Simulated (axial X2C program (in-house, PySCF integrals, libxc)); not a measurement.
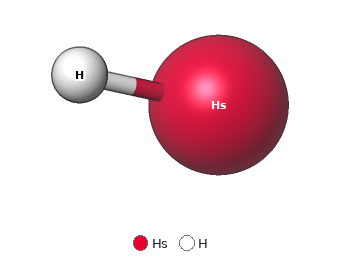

Figure 1. The molecule at the reference distance of 1.729 Å.

## Relativistic diatomic calculation, with input and output: HsH⁻

HsH⁻, single determinant with Ω = 4. Level asked for: BLYP, two-component X2C with atomic mean-field Coulomb and Gaunt terms, Hs dyall-acv3z, H dyall-av3z (cores contracted) (axial X2C program (in-house, PySCF integrals, libxc)).

### The input
```
{"zs": [108, 1], "q": -1, "bas": ["dyall-acv3z", "dyall-av3z"], "levels": ["PBE0", "HF", "BLYP"], "cc": true, "r0": 1.66, "thr": -2.0, "nmax": 90, "npts": 10, "nst": 2, "ntry": 6}
```

The line is the task of a batch: nuclear charges, charge, bases, the levels to run, a first guess of the distance and further settings. This report covers BLYP with spin-orbit coupling. The log is that of the reference distance 1.729 Å.

Launched within a batch (the task file carries these settings):
```bash
python <driver script> task.json out
```

### Output
```
two-component X2C + atomic mean field  BLYP
basis functions 256  fitting functions 1117  grid points 5066
iter        total energy     max residual
   1     -42780.973907049     1.08e+00
   2     -42780.980368528     1.75e-02
   3     -42780.983553638     1.95e-01
   4     -42780.984933675     9.19e-03
   5     -42780.985347946     2.63e-02
   6     -42780.985848024     9.95e-03
   7     -42780.985943671     1.09e-03
   8     -42780.985969977     9.32e-04
   9     -42780.985979428     6.72e-04
  10     -42780.985990239     1.42e-03
  11     -42780.986000306     3.34e-04
  12     -42780.986010146     3.39e-04
  13     -42780.986013660     1.20e-04
  14     -42780.986014824     1.58e-04
  15     -42780.986015149     7.11e-05
  16     -42780.986015454     8.29e-05
  17     -42780.986016017     1.10e-04
  18     -42780.986017547     1.93e-04
  19     -42780.986024864     5.96e-04
  20     -42780.986033344     9.73e-04
  21     -42780.986039731     1.26e-03
  22     -42780.986064879     2.13e-03
  23     -42780.986181413     2.57e-03
  24     -42780.986434114     3.93e-03
  25     -42780.986833451     4.59e-03
  26     -42780.987367338     3.80e-03
  27     -42780.987537322     3.28e-03
  28     -42780.987744872     1.55e-03
  29     -42780.987790129     6.26e-04
  30     -42780.987805368     2.84e-04
  31     -42780.987806938     1.90e-04
  32     -42780.987807484     1.51e-04
  33     -42780.987807558     3.71e-05
  34     -42780.987807578     6.18e-05
  35     -42780.987807588     4.29e-05
  36     -42780.987807593     4.95e-06
converged
one-electron -57650.40844587  Coulomb 15563.78994065  exact exchange 0.00000000  xc functional -672.84515176  nuclear repulsion 33.05444695  atomic mean-field constant -54.57859756
```

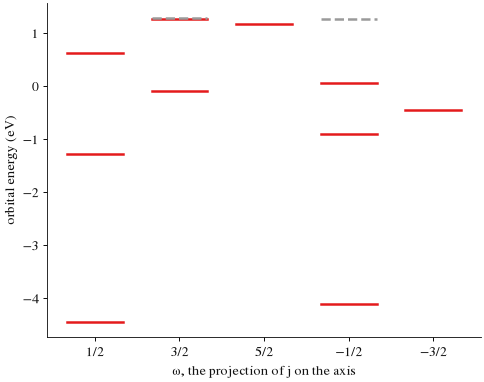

Figure 2. Orbital energies near the frontier at 1.73 Å, filled (solid) and empty (dashed). The highest filled spinor (3/2; 73 % Hs d, 23 % Hs p) lies at 1.27 eV, the lowest empty one (−1/2; 100 % Hs p) at 1.27 eV. A filled level above zero is held only by the finite basis .

### What the run reported

```tsv
quantity	value
outcome	not converged in a step after the SCF shown
hardware	1 thread of Arm Neoverse V1, 24 GiB of memory available, shared host
wall time	1.7 s
peak memory	0.67 GiB
```

### What went wrong

The SCF whose log is shown converged, but a later step did not. The run therefore gave no full result.
